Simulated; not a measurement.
# The potential step between two gates: 1T-PtSe2 under 1T-CaCl2, AB

Two oppositely charged gates put a neutral stack in a displacement field D. The voltage between them is D/ε₀ times an electrical distance, shorter than the real one because the stack screens.

Set-up. Plane waves with PAW datasets (the program's set soft_2), PBE-D3(BJ); isolated slab, charged sheets 6 Å from the outer atoms behind model barriers, atoms held. Voltages count from the uncharged case.

```tsv
run	D/ε₀ (V/nm)	step in an electron's potential, upper less lower gate (eV)
run 1	−3.619	−4.340
run 2	−1.810	−2.170
run 3	0.000	0.000
run 4	1.810	2.169
run 5	3.619	4.336
run 6	5.428	?
```

**Question.** What value belongs in the row marked “?”, and how far can the other rows tell?

A least-squares line through the 5 rows shown has slope 1.1987 and intercept −0.0010; no row lies more than 0.001 eV off it. The size of the slope, 1.199 nm, is the electrical distance; the sheets are 2.063 nm apart, and screening reaches beyond the outer atoms. At 5.428 it gives 1.1987 × 5.428 + (−0.0010) = 6.506 eV, beyond the rows fitted. Rounding and scatter of the rows alone allow about ±0.002 eV there.

The run itself gives 6.498 eV: a miss of −0.008 eV, or 0.1 % of the value. Screening stays linear to within 1 % over this range.

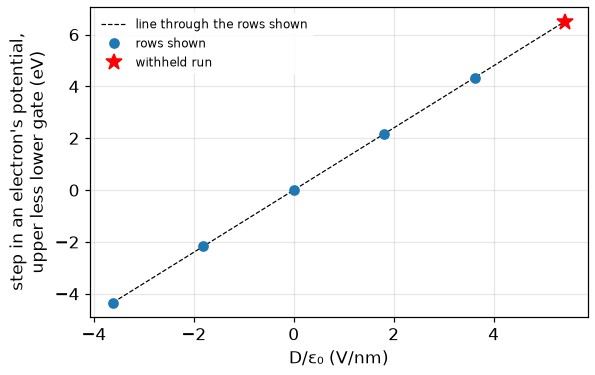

The fit and the withheld run.

**Limits.** The gates are model sheets, not atoms. Spin-orbit coupling is left out, which changes the bands of elements this heavy.

Wall times in the study that this comes from, which may hold more runs than are used here (PBE-D3(BJ), CaPtSe2Cl2, 6 atoms, cutoff 420 eV), all on 4 threads of Arm Neoverse V1, shared host:

| run | k-mesh | runs | wall time |
| --- | --- | --- | --- |
| cell relaxation | 12×12×1 | 1 | 1.9 min |
| SCF, bands and DOS | 24×24×1 | 3 | 1.9 min each |
| SCF and bands | 24×24×1 | 3 | 1.8 min each |

[Logs are printed without paths, hosts, clocks, repeated set-up lines and the standing remarks that a program may print on its own settings, such as how far it seeks lower states.]
